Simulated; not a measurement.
Nudged elastic band of C₂H₈AlCl

C₂H₈AlCl, computed with RKS PBE-D4/def2-SVP.

It belongs to a series of runs on one base structure; here: band between the two ends. Figures and captions count atoms from 1; the log counts them from 0 in places.

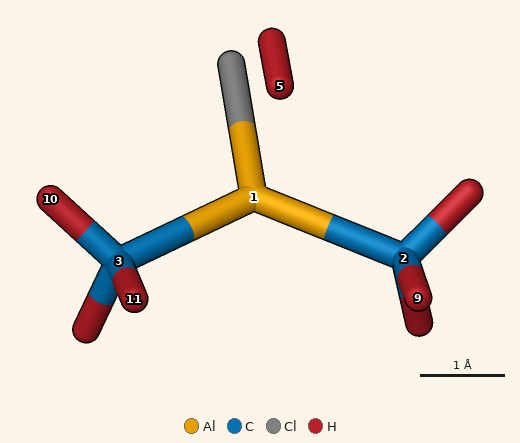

Figure 1. The starting structure (stick view, seen at a tilt; atoms are numbered from 1 in the order of the input). Sticks mark near contacts. Bond lengths as drawn: Al–C 1.96 Å, Al–Cl 2.15 Å, C–H 1.11 Å and H–H 0.77 Å.

Input
```yaml
crystal:
  periodic: [false, false, false]
  atoms:
    - { symbol: Al, position_ang: [-0.163359, 0.513425, 0.166105] }
    - { symbol: C, position_ang: [1.657191, 0.118993, 0.768209] }
    - { symbol: C, position_ang: [-0.901989, 0.067687, -1.591267] }
    - { symbol: Cl, position_ang: [-1.339994, 1.801929, 1.418093] }
    - { symbol: H, position_ang: [-0.92401, -1.574737, 1.025229] }
    - { symbol: H, position_ang: [-1.313371, -1.056961, 1.448858] }
    - { symbol: H, position_ang: [2.349915, 0.922998, 0.436242] }
    - { symbol: H, position_ang: [1.730784, 0.069139, 1.873903] }
    - { symbol: H, position_ang: [2.044889, -0.832556, 0.347415] }
    - { symbol: H, position_ang: [-2.010647, 0.026899, -1.583591] }
    - { symbol: H, position_ang: [-0.516767, -0.901036, -1.97555] }
    - { symbol: H, position_ang: [-0.612643, 0.84422, -2.333747] }
basis:
  gaussian: { orbitals: def2-SVP }
hamiltonian:
  xc: pbe
  dispersion: d4
neb:
  order_check: false
  images: 4
  f_tol: 0.05
  max_iterations: 60
  climbing: false
  final_atoms:
    - { symbol: Al, position_ang: [-1.19506541, 0.28505439, 0.40386781] }
    - { symbol: C, position_ang: [1.54464307, -0.32700155, 0.846538] }
    - { symbol: C, position_ang: [-0.94946335, 0.00032513, -1.51434829] }
    - { symbol: Cl, position_ang: [-1.15613342, 2.30381867, 1.12162736] }
    - { symbol: H, position_ang: [0.77082347, -1.11140823, 0.98177987] }
    - { symbol: H, position_ang: [-1.71175952, -0.80266272, 1.44927249] }
    - { symbol: H, position_ang: [1.13585811, 0.69932434, 0.96840326] }
    - { symbol: H, position_ang: [2.30191244, -0.47374702, 1.63925781] }
    - { symbol: H, position_ang: [2.00285572, -0.42586262, -0.15372603] }
    - { symbol: H, position_ang: [-1.88961599, 0.24725426, -2.05511831] }
    - { symbol: H, position_ang: [-0.69644245, -1.05295222, -1.75760707] }
    - { symbol: H, position_ang: [-0.15761367, 0.65785759, -1.93004789] }
  initial_path:
    images:
      - { positions_ang: [[-0.163359, 0.513425, 0.166105], [1.657191, 0.118993, 0.768209], [-0.901989, 0.067687, -1.591267], [-1.339994, 1.801929, 1.418093], [-0.92401, -1.574737, 1.025229], [-1.313371, -1.056961, 1.448858], [2.349915, 0.922998, 0.436242], [1.730784, 0.069139, 1.873903], [2.044889, -0.832556, 0.347415], [-2.010647, 0.026899, -1.583591], [-0.516767, -0.901036, -1.97555], [-0.612643, 0.84422, -2.333747]] }
      - { positions_ang: [[-0.39464445, 0.46581653, 0.20225956], [1.54989924, 0.01914764, 0.82349674], [-0.94222057, 0.08031322, -1.62441528], [-1.38757355, 1.8061064, 1.45026141], [-0.48292937, -1.26524427, 1.07006551], [-1.05117243, -1.15476329, 1.39588365], [2.08712162, 0.890218, 0.44956668], [1.74473201, 0.00409886, 1.89688904], [2.01710399, -0.8498275, 0.35553783], [-1.92365232, 0.30095103, -1.79696547], [-0.81390721, -0.91968806, -1.92588246], [-0.40275797, 0.62287144, -2.29679821]] }
      - { positions_ang: [[-0.6259299, 0.41820806, 0.23841413], [1.44260747, -0.08069772, 0.87878449], [-0.98245213, 0.09293943, -1.65756356], [-1.4351531, 1.81028379, 1.48242982], [-0.04184874, -0.95575154, 1.11490201], [-0.78897386, -1.25256558, 1.34290929], [1.82432824, 0.857438, 0.46289136], [1.75868003, -0.06094128, 1.91987507], [1.98931899, -0.867099, 0.36366066], [-1.83665764, 0.57500307, -2.01033994], [-1.11104742, -0.93834011, -1.87621491], [-0.19287294, 0.40152289, -2.25984941]] }
      - { positions_ang: [[-0.83227118, 0.37253393, 0.28596669], [1.42009789, -0.16989663, 0.89445029], [-0.991947, 0.07946706, -1.64217982], [-1.39838099, 1.91066173, 1.42313669], [0.29711795, -0.86308579, 1.10621219], [-0.86865157, -1.20170593, 1.34299219], [1.58151687, 0.81270327, 0.56932361], [1.87290572, -0.16951849, 1.87294603], [1.98091233, -0.78576033, 0.26343246], [-1.81245143, 0.61907412, -2.1046454], [-1.14698251, -0.96872336, -1.83262633], [-0.10186707, 0.3642504, -2.17910959]] }
      - { positions_ang: [[-1.01366829, 0.32879416, 0.34491725], [1.48237048, -0.24844909, 0.87049414], [-0.97070518, 0.03989609, -1.57826406], [-1.27725721, 2.1072402, 1.27238202], [0.53397071, -0.98724701, 1.04399603], [-1.29020554, -1.00218432, 1.39613234], [1.35868749, 0.7560138, 0.76886343], [2.08740908, -0.32163275, 1.75610192], [1.99188403, -0.60581147, 0.05485321], [-1.85103371, 0.43316419, -2.07988186], [-0.92171248, -1.01083779, -1.7951167], [-0.12974037, 0.511054, -2.05457874]] }
      - { positions_ang: [[-1.19506541, 0.28505439, 0.40386781], [1.54464307, -0.32700155, 0.846538], [-0.94946335, 0.00032513, -1.51434829], [-1.15613342, 2.30381867, 1.12162736], [0.77082347, -1.11140823, 0.98177987], [-1.71175952, -0.80266272, 1.44927249], [1.13585811, 0.69932434, 0.96840326], [2.30191244, -0.47374702, 1.63925781], [2.00285572, -0.42586262, -0.15372603], [-1.88961599, 0.24725426, -2.05511831], [-0.69644245, -1.05295222, -1.75760707], [-0.15761367, 0.65785759, -1.93004789]] }
```

Command:
```bash
dft run input.yaml --threads 2 --pin off --max-ram 3072MiB --backend cpu --events-out ev --progress --plain --runs-dir out
```

The program's output
```
Engine: dft, aarch64-unknown-linux-gnu
Functional definition: PBE
  parameter kappa = 0.804
  parameter beta = 0.06672455060314922
  exchange = pbe_x(kappa = kappa, mu = beta*pi^2/3)
  correlation = pbe_c(beta = beta)
1168 factors; their error is unknown
mean field evaluation 1: about -21291.3389 eV, gradient 7.6e1 eV
mean field evaluation 2: about -21271.8104 eV, gradient 1.0e2 eV
mean field evaluation 4: about -21305.7751 eV, gradient 6.3e0 eV
mean field evaluation 8: about -21305.8866 eV, gradient 3.4e-2 eV
mean field evaluation 16: about -21305.8352 eV, gradient 6.5e-5 eV
mean field -21305.83522519 eV, -782.9750029121 hartree, gradient 6.5e-5 eV, S^2 0.000000; 0 other end points of the search recorded, 0 dependent functions left out
the calculation of the forces begins
reference -21305.83526293 eV, -782.9750042988 hartree; 25, 25 occupied and 79, 79 virtual orbitals, 1168 factors
1168 factors; their error is unknown
mean field evaluation 32: about -21306.1158 eV, gradient 1.5e-4 eV
mean field -21306.11584037 eV, -782.9853153296 hartree, gradient 2.3e-5 eV, S^2 0.000000; 0 other end points of the search recorded, 0 dependent functions left out
[... from here on the field's lines of each further geometry are left out, up to the last ...]
NEB iter   1: max|band force component| = 4.816e0 eV/Å  barrier→ = 1.5037 eV  barrier← = 1.7789 eV  Δτ_max = 0.1981 Å  (156 SCF iters)
NEB iter   2: max|band force component| = 1.040e0 eV/Å  barrier→ = 0.6131 eV  barrier← = 0.8883 eV  Δτ_max = 0.0997 Å  (111 SCF iters)
NEB iter   3: max|band force component| = 7.447e-1 eV/Å  barrier→ = 0.4337 eV  barrier← = 0.7089 eV  Δτ_max = 0.0814 Å  (109 SCF iters)
NEB iter   4: max|band force component| = 2.425e-1 eV/Å  barrier→ = 0.3878 eV  barrier← = 0.6629 eV  Δτ_max = 0.0319 Å  (111 SCF iters)
NEB iter   5: max|band force component| = 7.897e-2 eV/Å  barrier→ = 0.3715 eV  barrier← = 0.6467 eV  Δτ_max = 0.0187 Å  (112 SCF iters)
the calculation of the forces begins
reference -21306.09478268 eV, -782.9845414738 hartree; 25, 25 occupied and 79, 79 virtual orbitals, 1168 factors
1168 factors; their error is unknown
mean field evaluation 320: about -21305.4599 eV, gradient 2.5e-5 eV
mean field -21305.45994158 eV, -782.9612114938 hartree, gradient 2.7e-5 eV, S^2 0.000000; 1 other end points of the search recorded, 0 dependent functions left out
the calculation of the forces begins
reference -21305.45997911 eV, -782.9612128727 hartree; 25, 25 occupied and 79, 79 virtual orbitals, 1168 factors
NEB iter   6: max|band force component| = 3.390e-2 eV/Å  barrier→ = 0.3716 eV  barrier← = 0.6468 eV  Δτ_max = 0.0000 Å  (221 SCF iters)
```

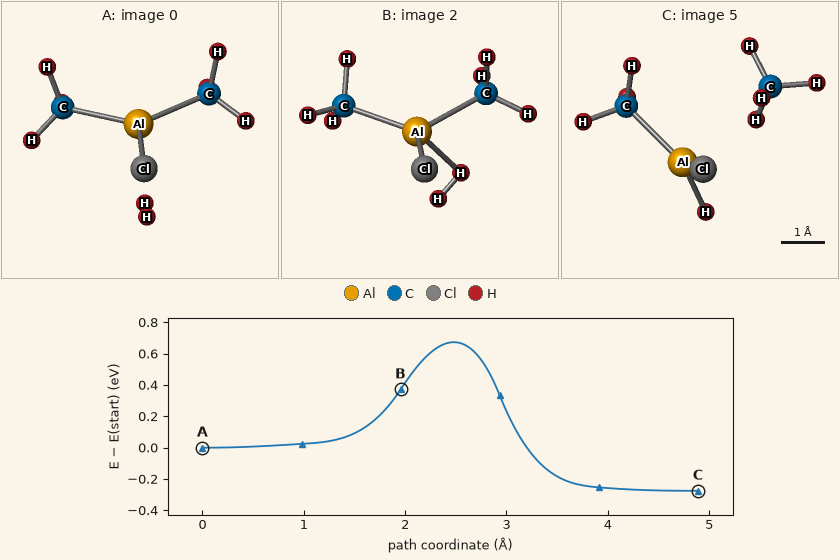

Figure 2. Images of the last band (counted from 0; ball-and-stick, seen at a tilt) above the energy along the path; the line is a cubic interpolation that uses the forces. The highest image is number 2, 0.372 eV above the start and 0.647 eV above the end; the end lies 0.275 eV below the start. The path is 4.89 Å long. The band converged in 6 iterations.

```
Total energy: -21305.68519669 eV, -782.9694894661 hartree
Atom 0 at    -0.439334     0.387361     0.258478 Å, force     0.464596     0.244115    -0.087191 eV/Å
Atom 1 at     1.443826     0.027127     0.788672 Å, force     0.037732     0.236784    -0.141571 eV/Å
Atom 2 at    -0.953305     0.052008    -1.600262 Å, force    -0.010663    -0.015024     0.014718 eV/Å
Atom 3 at    -1.451851     1.864051     1.426982 Å, force    -0.063348    -0.086139     0.007781 eV/Å
Atom 4 at    -0.158916    -1.122102     1.315680 Å, force    -0.704357    -0.458534     0.162282 eV/Å
Atom 5 at    -0.950323    -1.315531     1.277627 Å, force     0.142942    -0.142454     0.108423 eV/Å
Atom 6 at     1.892726     0.990576     0.476898 Å, force     0.418087     0.130450    -0.032992 eV/Å
Atom 7 at     1.722706    -0.111308     1.856208 Å, force    -0.167350     0.057384    -0.064064 eV/Å
Atom 8 at     1.938579    -0.774424     0.197106 Å, force    -0.052933     0.071589    -0.020988 eV/Å
Atom 9 at    -1.836807     0.630431    -1.935719 Å, force    -0.024751    -0.016061     0.044412 eV/Å
Atom 10 at    -1.122874    -1.015539    -1.851321 Å, force     0.003275    -0.004424     0.034422 eV/Å
Atom 11 at    -0.084428     0.387349    -2.210451 Å, force    -0.043231    -0.017687    -0.025233 eV/Å
Dipole moment:     0.152501    -0.437710    -0.133474 e Å
this run last wrote the band of iteration 6 to [file]
```

The last band as extended XYZ (Å, eV, eV/Å)
```
12
Properties=species:S:1:pos:R:3:forces:R:3 image=0 energy=-21306.05681
Al   -0.1634    0.5134    0.1661   -0.0008   0.0030   0.0003
C     1.6572    0.1190    0.7682    0.0006   0.0036   0.0024
C    -0.9020    0.0677   -1.5913    0.0072   0.0014  -0.0194
Cl   -1.3400    1.8019    1.4181    0.0022  -0.0068  -0.0027
H    -0.9240   -1.5747    1.0252    0.0013   0.0020   0.0001
H    -1.3134   -1.0570    1.4489   -0.0022   0.0015   0.0010
H     2.3499    0.9230    0.4362   -0.0004  -0.0014   0.0001
H     1.7308    0.0691    1.8739    0.0006  -0.0010  -0.0013
H     2.0449   -0.8326    0.3474   -0.0011  -0.0011   0.0001
H    -2.0106    0.0269   -1.5836    0.0106  -0.0025  -0.0015
H    -0.5168   -0.9010   -1.9755   -0.0104   0.0161   0.0066
H    -0.6126    0.8442   -2.3337   -0.0077  -0.0148   0.0144
12
Properties=species:S:1:pos:R:3:forces:R:3 image=1 energy=-21306.03286
Al   -0.2254    0.5291    0.1814    0.0155  -0.0015   0.0007
C     1.6072    0.1503    0.7620    0.0275   0.0166  -0.0091
C    -0.9339    0.0829   -1.5894    0.0084   0.0186  -0.0206
Cl   -1.4099    1.8136    1.4207   -0.0016  -0.0065   0.0020
H    -0.5549   -1.5349    1.2495   -0.0303  -0.0170  -0.0144
H    -1.2933   -1.3052    1.2654   -0.0047   0.0049   0.0104
H     2.2614    1.0054    0.4823    0.0096  -0.0067   0.0037
H     1.7009    0.0246    1.8601   -0.0101   0.0080  -0.0002
H     2.0297   -0.7503    0.2681   -0.0014   0.0041   0.0043
H    -1.9665    0.4539   -1.7487    0.0026  -0.0149   0.0105
H    -0.9255   -1.0115   -1.7797    0.0044   0.0006   0.0070
H    -0.2899    0.5420   -2.3718   -0.0198  -0.0061   0.0057
12
Properties=species:S:1:pos:R:3:forces:R:3 image=2 energy=-21305.68516
Al   -0.4393    0.3874    0.2585    0.4646   0.2441  -0.0872
C     1.4438    0.0271    0.7887    0.0377   0.2368  -0.1416
C    -0.9533    0.0520   -1.6003   -0.0107  -0.0150   0.0147
Cl   -1.4519    1.8641    1.4270   -0.0633  -0.0861   0.0078
H    -0.1589   -1.1221    1.3157   -0.7044  -0.4585   0.1623
H    -0.9503   -1.3155    1.2776    0.1429  -0.1425   0.1084
H     1.8927    0.9906    0.4769    0.4181   0.1305  -0.0330
H     1.7227   -0.1113    1.8562   -0.1673   0.0574  -0.0641
H     1.9386   -0.7744    0.1971   -0.0529   0.0716  -0.0210
H    -1.8368    0.6304   -1.9357   -0.0248  -0.0161   0.0444
H    -1.1229   -1.0155   -1.8513    0.0033  -0.0044   0.0344
H    -0.0844    0.3873   -2.2105   -0.0432  -0.0177  -0.0252
12
Properties=species:S:1:pos:R:3:forces:R:3 image=3 energy=-21305.72220
Al   -0.8274    0.1938    0.3285   -0.8460  -0.4192   0.1617
C     1.4352   -0.1667    0.8966    0.0088  -0.3964   0.2274
C    -0.9422    0.0556   -1.6127    0.0252   0.0012  -0.0420
Cl   -1.3765    1.9460    1.4155    0.1326   0.1356  -0.0250
H     0.4243   -0.7544    1.1675    1.2259   0.7602  -0.3306
H    -1.1175   -1.1840    1.1953   -0.3352   0.2689  -0.1983
H     1.5714    0.8709    0.4996   -0.7082  -0.2545   0.0782
H     1.8729   -0.1445    1.9074    0.3038  -0.0662   0.1271
H     1.9895   -0.8416    0.2212    0.1052  -0.1148   0.0709
H    -1.8320    0.6300   -1.9480    0.0264   0.0005  -0.0403
H    -1.1239   -1.0106   -1.8664    0.0240   0.0267  -0.0484
H    -0.0741    0.4054   -2.2047    0.0377   0.0581   0.0192
12
Properties=species:S:1:pos:R:3:forces:R:3 image=4 energy=-21306.31026
Al   -1.1714    0.1586    0.3828   -0.0282  -0.0035   0.0006
C     1.5764   -0.2543    0.8817    0.0041  -0.0080  -0.0035
C    -0.9858    0.0330   -1.5601   -0.0024  -0.0004   0.0025
Cl   -1.2370    2.1043    1.2703    0.0090   0.0084  -0.0101
H     0.6980   -0.8834    1.1537    0.0253  -0.0054  -0.0036
H    -1.6027   -1.0481    1.3338   -0.0352   0.0069   0.0106
H     1.2978    0.7738    0.5777   -0.0225  -0.0071   0.0083
H     2.1989   -0.1825    1.7924    0.0233  -0.0020  -0.0044
H     2.1266   -0.7520    0.0634    0.0092   0.0090  -0.0078
H    -1.8471    0.5441   -2.0424    0.0013  -0.0076  -0.0077
H    -0.9850   -1.0199   -1.9105    0.0135  -0.0020  -0.0043
H    -0.0687    0.5264   -1.9430    0.0026   0.0116   0.0194
12
Properties=species:S:1:pos:R:3:forces:R:3 image=5 energy=-21306.33199
Al   -1.1951    0.2851    0.4039   -0.0041  -0.0002   0.0008
C     1.5446   -0.3270    0.8465   -0.0007  -0.0031  -0.0083
C    -0.9495    0.0003   -1.5143    0.0062   0.0033  -0.0139
Cl   -1.1561    2.3038    1.1216    0.0020  -0.0014  -0.0003
H     0.7708   -1.1114    0.9818   -0.0025   0.0041   0.0004
H    -1.7118   -0.8027    1.4493   -0.0016   0.0002  -0.0011
H     1.1359    0.6993    0.9684    0.0022  -0.0068   0.0012
H     2.3019   -0.4737    1.6393    0.0010   0.0048  -0.0026
H     2.0029   -0.4259   -0.1537    0.0011   0.0013   0.0084
H    -1.8896    0.2473   -2.0551    0.0156  -0.0083   0.0101
H    -0.6964   -1.0530   -1.7576   -0.0051   0.0173   0.0014
H    -0.1576    0.6579   -1.9300   -0.0141  -0.0114   0.0039
```

Key numbers

| quantity | value |
| --- | --- |
| outcome | converged |
| highest image above the start | 0.372 eV |
| highest image above the end | 0.647 eV |
| hardware | 2 threads of Arm Neoverse V2, 24 GiB of memory available, shared host |
| wall time | 47 s (CPU time 91 s) |
| peak memory | 0.14 GiB |

Whether the highest image is a saddle point, and of what order, was not checked.
